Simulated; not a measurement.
# Pb on the Ba site in BaO: how the atoms around it move

Pb on the Ba site in BaO, a crystal with space group Fm3̄m: neutral, in a supercell of 64 atoms. The atoms were relaxed with LDA.

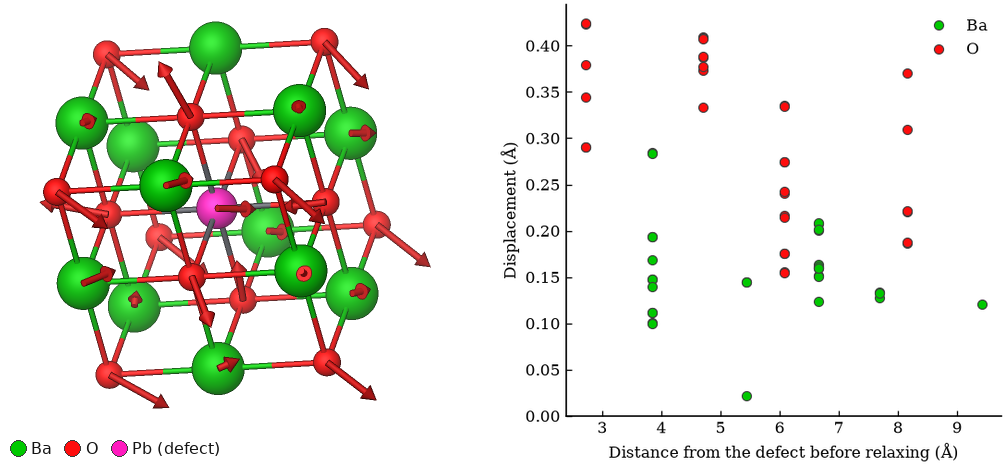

Left: the surroundings of the defect before relaxing, with arrows 4 times as long as the displacements. Right: how far each other atom moves.

The nearest neighbours of the Pb atom are six O. Some of them move toward it and others away: O from 2.72 Å to 2.27–3.31 Å. Pb itself leaves the site's centre by 0.30 Å. The largest displacement of another atom is 0.42 Å; beyond 5.4 Å, half the shortest distance between a defect and its periodic image, no atom moves by more than 0.37 Å.

Measured cost: 2.5 min on 4 threads of Arm Neoverse V1, shared host (relaxation of atoms, LDA, Ba31PbO32, 64 atoms, k-mesh 1×1×1, cutoff 420 eV).
